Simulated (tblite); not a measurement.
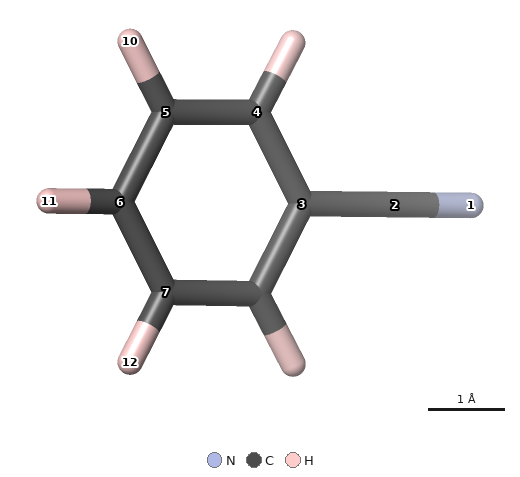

**Figure 1.** The structure as given in the input (stick view, seen at a tilt; atoms are numbered from 1 in the order of the input). Bond lengths as drawn: C–C 1.38 to 1.41 Å, C–H 1.08 Å and C–N 1.15 Å.

## Run report: C7H5N, molecular dynamics (part 1 of 3)

C7H5N (benzonitrile), computed with GFN2-xTB Langevin dynamics, gas phase (tblite 0.8.0).

### Input file
```
{"job": {"kind": "md", "xc": "GFN2-xTB", "basis": "xTB", "temperature": 300, "steps": 2000, "every": 50}, "charge": 0, "multiplicity": 1}
N      3.560143     0.626991     0.034732
C      2.430993     0.429019     0.024011
C      1.038044     0.183621     0.009784
C      0.143093     1.249965     0.100803
C     -1.216135     1.002352     0.085713
C     -1.686559    -0.297390    -0.020972
C     -0.797412    -1.357332    -0.110558
C      0.564424    -1.124549    -0.093950
H      0.520648     2.258611     0.181819
H     -1.911349     1.825464     0.158309
H     -2.749704    -0.484974    -0.034228
H     -1.166963    -2.368665    -0.192626
H      1.266388    -1.942627    -0.160566
```

The first line tells a small driver script what to run in tblite; the rest is the geometry in Å.

Hardware: 1 CPU thread, shared host.

Launch command:
```bash
OMP_NUM_THREADS=1 python <driver script> task.json out
```

### Log
```
t/fs     T/K      E/eV
    0.0   250.0   -555.10752
   25.0   134.2   -554.87502
   50.0   180.2   -554.80874
   75.0   166.4   -554.69830
  100.0   243.9   -554.88276
  125.0   208.3   -554.71158
  150.0   227.4   -554.64877
  175.0   257.4   -554.50843
  200.0   444.3   -554.75511
  225.0   346.7   -554.59052
  250.0   270.1   -554.58072
  275.0   364.3   -554.67662
  300.0   338.6   -554.62589
  325.0   173.2   -554.57654
  350.0   370.1   -554.62990
  375.0   305.1   -554.50548
  400.0   427.0   -554.53800
  425.0   389.9   -554.30948
  450.0   485.0   -554.46218
  475.0   474.3   -554.27116
  500.0   509.8   -554.56303
  525.0   492.7   -554.61153
  550.0   515.8   -554.67005
  575.0   362.9   -554.60085
  600.0   369.6   -554.60705
  625.0   275.4   -554.45198
  650.0   349.4   -554.58397
  675.0   364.4   -554.59344
  700.0   319.4   -554.30790
  725.0   551.3   -554.62327
  750.0   287.5   -554.33421
  775.0   312.0   -554.41242
  800.0   326.1   -554.44223
  825.0   329.6   -554.49176
  850.0   361.9   -554.57088
  875.0   366.9   -554.62923
  900.0   356.8   -554.53278
  925.0   452.6   -554.65976
  950.0   362.1   -554.69754
  975.0   249.5   -554.57969
 1000.0   271.7   -554.73491
```

### Trajectory as extended XYZ (Å, eV, eV/Å), 41 frames, from step=0 to step=40
```
13
Properties=species:S:1:pos:R:3:forces:R:3 step=0 time_fs=0.0 energy=-555.10752 temperature=250.0
N     3.5601    0.6270    0.0347   -0.0057   0.0002   0.0007
C     2.4310    0.4290    0.0240    0.0035  -0.0004  -0.0002
C     1.0380    0.1836    0.0098    0.0003  -0.0003   0.0063
C     0.1431    1.2500    0.1008    0.0035   0.0019  -0.0026
C    -1.2161    1.0024    0.0857    0.0001  -0.0014   0.0024
C    -1.6866   -0.2974   -0.0210   -0.0028  -0.0017  -0.0008
C    -0.7974   -1.3573   -0.1106    0.0009   0.0022   0.0041
C     0.5644   -1.1245   -0.0940    0.0031   0.0002  -0.0041
H     0.5206    2.2586    0.1818    0.0031   0.0017   0.0012
H    -1.9113    1.8255    0.1583   -0.0005  -0.0047  -0.0051
H    -2.7497   -0.4850   -0.0342   -0.0060  -0.0010   0.0015
H    -1.1670   -2.3687   -0.1926   -0.0025   0.0048   0.0009
H     1.2664   -1.9426   -0.1606    0.0029  -0.0016  -0.0043
13
Properties=species:S:1:pos:R:3:forces:R:3 step=1 time_fs=25.0 energy=-554.87502 temperature=134.2
N     3.5580    0.6199   -0.0076    1.3198   0.2446  -0.0445
C     2.4381    0.4334    0.0200   -1.7953  -0.3808   0.1834
C     1.0324    0.1847    0.0507    0.2952  -0.1322  -0.4867
C     0.1301    1.2463    0.0408    1.3006   0.4022   0.7812
C    -1.1995    1.0065    0.1258   -0.7853  -0.8264  -0.3316
C    -1.6599   -0.3012   -0.0467   -2.1547   0.6827   0.4558
C    -0.8063   -1.3616   -0.1311    0.6779   0.8434  -0.0601
C     0.5396   -1.1149   -0.0351    0.8183   0.5275   0.1450
H     0.5344    2.2334    0.1743   -0.0164   0.3300  -0.1871
H    -1.8799    1.8150    0.2781   -0.3454   0.2378  -0.0795
H    -2.7695   -0.4525   -0.0083    1.0851  -0.0027  -0.1942
H    -1.0735   -2.3479   -0.3241   -0.8529  -1.3169  -0.0291
H     1.2344   -1.9148    0.0242    0.4532  -0.6092  -0.1527
13
Properties=species:S:1:pos:R:3:forces:R:3 step=2 time_fs=50.0 energy=-554.80874 temperature=180.2
N     3.5542    0.6243    0.0069    0.9667   0.3502   0.1313
C     2.4262    0.4739    0.0571   -1.1942  -0.8707  -0.4299
C     1.0427    0.1472   -0.0140   -0.2996   0.5961   1.1704
C     0.1329    1.2140    0.1917    1.4884   0.2997  -1.0284
C    -1.2079    1.0381    0.0710   -1.2123  -0.0431   0.1858
C    -1.6712   -0.2808   -0.0601   -0.3044   0.7893  -0.2399
C    -0.8026   -1.3408   -0.1471    0.1118  -1.4684   0.5026
C     0.5569   -1.1624   -0.0606    0.9690   0.9169  -0.5625
H     0.5539    2.2139    0.1982   -0.0426  -0.0352   0.2937
H    -1.8892    1.9339    0.1162    0.6453  -1.2679  -0.0168
H    -2.7210   -0.4257   -0.1793   -0.5092  -0.2345   0.0554
H    -1.0667   -2.4172   -0.1685   -0.5681   0.9685  -0.1786
H     1.2498   -1.9836   -0.1765   -0.0506  -0.0010   0.1170
13
Properties=species:S:1:pos:R:3:forces:R:3 step=3 time_fs=75.0 energy=-554.69830 temperature=166.4
N     3.5726    0.6186    0.0942   -0.6753  -0.2329  -0.1797
C     2.4511    0.3619    0.0313    0.0831   0.1432   0.4318
C     1.0426    0.1234    0.0612    0.1590   1.4675  -0.6460
C     0.1726    1.2871    0.1373    1.5399  -1.7844   0.0896
C    -1.1628    1.0204    0.0344   -0.9627   0.7772   0.1068
C    -1.7078   -0.2477   -0.1101    1.0344   0.1708   0.4330
C    -0.8466   -1.2943   -0.0773    0.2699  -2.5042  -1.0233
C     0.5141   -1.1443   -0.1439    1.0135   0.1653   0.8773
H     0.6336    2.2697    0.3009   -0.4952  -0.5599  -0.1602
H    -1.8906    1.8073    0.0965   -0.0134   0.5464  -0.0644
H    -2.7285   -0.4615   -0.1719   -1.2977   0.2035  -0.0276
H    -1.1003   -2.3636   -0.1989   -0.7278   0.7704   0.1983
H     1.1082   -2.0689   -0.1922    0.0724   0.8369  -0.0354
13
Properties=species:S:1:pos:R:3:forces:R:3 step=4 time_fs=100.0 energy=-554.88276 temperature=243.9
N     3.5652    0.5551    0.2052   -0.7011  -0.3583  -0.0533
C     2.4460    0.3019    0.1016    0.0977   0.6346  -0.1109
C     1.0294    0.1319   -0.0311    0.7472   1.1675   0.7979
C     0.1809    1.2755    0.0795    0.6384  -1.2500   0.3110
C    -1.1760    1.0713    0.0787    0.4350   0.2677  -0.2351
C    -1.6648   -0.2000   -0.1060   -1.6301  -0.1500  -0.1196
C    -0.8651   -1.2833   -0.2209    2.0338  -0.1043   0.2598
C     0.5273   -1.1384   -0.0902   -0.8799  -0.7655  -0.8275
H     0.6455    2.2070    0.3106    0.0429   0.5155  -0.2308
H    -1.8915    1.8565    0.1369   -0.1099   0.6392   0.1999
H    -2.7415   -0.3599   -0.1471    0.1506   0.1518  -0.0435
H    -1.2204   -2.2485   -0.4062   -0.7075  -1.1280  -0.0544
H     1.1681   -2.0180   -0.1666   -0.1170   0.3799   0.1065
13
Properties=species:S:1:pos:R:3:forces:R:3 step=5 time_fs=125.0 energy=-554.71158 temperature=208.3
N     3.5806    0.4490    0.3675    0.3303   0.3151  -0.1076
C     2.4578    0.3803    0.1610   -0.6588  -1.0771   0.1779
C     1.0589    0.1175    0.0560    0.2446   1.2780  -0.5673
C     0.2243    1.2348    0.0896    0.3850   0.8541  -0.0244
C    -1.1232    1.0866    0.0313   -1.9924   0.6625  -0.0743
C    -1.7107   -0.1849   -0.1602   -1.1268   1.2391   0.0991
C    -0.9220   -1.2921   -0.2945    1.4450   0.6447   0.3153
C     0.4836   -1.0917   -0.2089   -1.7224  -0.4424   0.1401
H     0.6681    2.2243    0.0471   -0.0575  -0.0586   0.4491
H    -1.7859    2.0144    0.1298    0.9028  -1.4469  -0.2954
H    -2.8203   -0.2230   -0.2697    1.0218  -0.1412   0.2420
H    -1.3523   -2.2700   -0.4016    0.1566  -0.1178  -0.2390
H     1.1181   -1.8860   -0.3882    1.0718  -1.7097  -0.1157
13
Properties=species:S:1:pos:R:3:forces:R:3 step=6 time_fs=150.0 energy=-554.64877 temperature=227.4
N     3.5338    0.4564    0.4383    1.8131   0.0496   0.3725
C     2.4464    0.2379    0.2092   -2.4071   0.5615  -0.6452
C     1.0392    0.1543   -0.0603    0.5424   0.7235   1.0934
C     0.1748    1.2439    0.1847    2.2427  -0.1630  -0.1787
C    -1.1596    1.1258   -0.0066   -1.1750   0.7558   0.0461
C    -1.6984   -0.1489   -0.2399    1.2580   0.2088   0.3508
C    -0.8364   -1.2633   -0.2946   -1.5891  -0.4805   0.1363
C     0.5325   -1.1059   -0.2564    0.3441  -0.9068  -0.1687
H     0.6374    2.1600    0.5318   -0.1294   0.0915  -0.2313
H    -1.6887    2.1202    0.1068   -0.0931  -1.6805  -0.1910
H    -2.7533   -0.2704   -0.2516   -0.5438  -0.1836  -0.1708
H    -1.3330   -2.2696   -0.2721    0.7428   0.9727  -0.3137
H     1.3081   -1.8919   -0.3063   -1.0057   0.0510  -0.0999
13
Properties=species:S:1:pos:R:3:forces:R:3 step=7 time_fs=175.0 energy=-554.50843 temperature=257.4
N     3.5344    0.3656    0.4035   -1.0759   0.4496  -0.4687
C     2.4046    0.4007    0.1516    1.3243  -1.1052   0.6266
C     1.0177    0.1586    0.0374   -0.0403   1.5436  -0.1380
C     0.1983    1.3366    0.1353    0.2816  -3.4206  -0.2382
C    -1.1416    1.0849    0.0801    0.5357  -1.9875  -0.5565
C    -1.6758   -0.2006   -0.1924    0.8835   1.0873   0.0687
C    -0.8487   -1.3092   -0.3282    0.1288   0.6766  -0.6002
C     0.5357   -1.1273   -0.2122    0.7904  -0.3555   0.0252
H     0.5989    2.2989    0.1410    0.5730   1.0602   0.2952
H    -1.7115    1.9279    0.0864   -2.0471   1.8095   0.1167
H    -2.7201   -0.2286   -0.4460   -0.1724  -0.3051   0.2664
H    -1.3280   -2.1871   -0.7407    0.4268  -0.2931   0.4030
H     1.3564   -1.9117   -0.3500   -1.6084   0.8402   0.1998
13
Properties=species:S:1:pos:R:3:forces:R:3 step=8 time_fs=200.0 energy=-554.75511 temperature=444.3
N     3.5804    0.4364    0.3480   -3.2787  -0.3958  -0.2340
C     2.4170    0.3160    0.2326    3.6253   0.7712   0.2015
C     1.0336    0.1852    0.0155    0.7460   0.8059   0.3630
C     0.1631    1.2670    0.1255   -0.2123   0.7094   0.1839
C    -1.2006    1.0651    0.0405    0.0698  -0.7625   0.4612
C    -1.7209   -0.2355   -0.1517    0.1122   1.3646   0.1634
C    -0.8139   -1.2409   -0.4024    0.5396   0.2065   0.8244
C     0.5758   -1.0741   -0.2281   -2.1463  -0.6911  -0.4899
H     0.5211    2.2780    0.3847   -0.0032  -0.7096  -0.3157
H    -1.7976    1.9126    0.3026   -0.5784   0.1103  -0.1736
H    -2.8016   -0.4410   -0.0229    0.8785   0.2196  -0.4444
H    -1.2501   -2.1880   -0.5294   -0.0271  -1.2457  -0.2866
H     1.2293   -1.9144   -0.2076    0.2746  -0.3827  -0.2531
13
Properties=species:S:1:pos:R:3:forces:R:3 step=9 time_fs=225.0 energy=-554.59052 temperature=346.7
N     3.5782    0.5221    0.3024   -0.9904   0.1021   0.1354
C     2.4316    0.4127    0.2620   -0.2083  -0.7891  -0.5530
C     1.0049    0.1398    0.1032    2.7081   0.0986  -0.0885
C     0.1667    1.1965    0.2637   -0.5974   3.0223   0.4485
C    -1.1870    1.0605    0.1208   -1.3389  -0.8554  -0.6086
C    -1.6476   -0.2214   -0.2228   -0.3869   0.2742   0.3835
C    -0.8298   -1.3280   -0.4085   -0.1815   1.7609  -0.1665
C     0.5349   -1.0726   -0.3266   -1.0094  -1.7434  -0.3963
H     0.5555    2.2358    0.3947   -0.0675  -1.0263   0.2440
H    -1.9514    1.8711    0.1648    1.0671  -0.6026   0.0759
H    -2.6932   -0.3431   -0.3871   -0.6649  -0.0674   0.0273
H    -1.2745   -2.2457   -0.7648    0.3459  -0.0029   0.1360
H     1.0642   -1.9022   -0.7321    1.3243  -0.1710   0.3623
13
Properties=species:S:1:pos:R:3:forces:R:3 step=10 time_fs=250.0 energy=-554.58072 temperature=270.1
N     3.5043    0.6065    0.3831    3.2465   0.5791   0.3436
C     2.4278    0.3366    0.2128   -2.6931  -0.1885   0.0247
C     1.0358    0.1569    0.0765    2.0452  -1.2440   0.0329
C     0.1748    1.1405    0.3917   -1.2360   1.4845  -0.4488
C    -1.1580    1.0208    0.0857   -1.9461  -0.8825   0.5460
C    -1.7377   -0.2139   -0.2729    2.7092  -0.4899  -0.6320
C    -0.7828   -1.2613   -0.5263   -1.6077   1.0382   0.5849
C     0.5870   -1.0606   -0.3222   -2.5503  -2.1992  -0.8113
H     0.5858    2.0442    0.7500    0.1244   0.9797   0.3071
H    -1.8710    1.8154    0.2809    0.3388   0.1771   0.0456
H    -2.7992   -0.3482   -0.4258    0.2661   0.0535   0.0036
H    -1.1638   -2.2432   -0.8247    0.2569   0.4033   0.1464
H     1.0985   -1.9960   -0.4383    1.0463   0.2887  -0.1426
13
Properties=species:S:1:pos:R:3:forces:R:3 step=11 time_fs=275.0 energy=-554.67662 temperature=364.3
N     3.5797    0.5331    0.4181    0.6605  -0.0404   0.1055
C     2.4638    0.3438    0.2834   -2.4636   0.1856  -0.3333
C     1.0159    0.1930    0.0975    1.2795  -2.4662  -1.1182
C     0.1172    1.2169    0.3436    0.9456  -0.4095   1.1849
C    -1.2400    0.9966    0.2642    0.5587  -1.4462  -1.3847
C    -1.6889   -0.1799   -0.3321    0.5694  -1.5384   0.0477
C    -0.8072   -1.2767   -0.6033    0.8453   1.6651   0.0251
C     0.5824   -1.0944   -0.4244   -0.8393   1.1989   0.3245
H     0.5905    2.0591    0.8245   -0.4592   0.5086  -0.1319
H    -1.9473    1.7178    0.5075   -0.8445   1.1942   0.3809
H    -2.7516   -0.3228   -0.5457    0.3856   0.0673   0.2343
H    -1.1415   -2.2110   -1.0416   -0.1852   0.3047   0.1737
H     1.2854   -1.8977   -0.7197   -0.4529   0.7762   0.4915
13
Properties=species:S:1:pos:R:3:forces:R:3 step=12 time_fs=300.0 energy=-554.62589 temperature=338.6
N     3.5308    0.4612    0.4591    0.0400   0.2795  -0.2650
C     2.4090    0.4129    0.2144    1.3603  -0.5432   0.6600
C     1.0549    0.1889    0.1009   -1.9078  -2.2263  -1.1796
C     0.1508    1.1637    0.5117    1.6783   0.4915  -0.7985
C    -1.1761    0.9236    0.3076   -0.5866   1.0153   0.6112
C    -1.6819   -0.2133   -0.2560    1.2914  -0.6277  -0.5622
C    -0.8205   -1.1711   -0.7726    1.2827  -0.7416   0.0911
C     0.5533   -1.0438   -0.4989    0.2235   0.8607  -0.1343
H     0.6399    2.1322    0.7472   -0.9670  -0.6205   0.2803
H    -1.8548    1.7027    0.5713   -0.5082   0.3596   0.2949
H    -2.7076   -0.3315   -0.3595   -1.5835  -0.0956  -0.2588
H    -1.1605   -2.0344   -1.4000    0.2057   0.8626   0.9142
H     1.2506   -1.8483   -0.8345   -0.5288   0.9857   0.3466
```

The tblite run behind this (13 atoms in its input) needed 32 s (wall time) on one thread (processor not recorded).
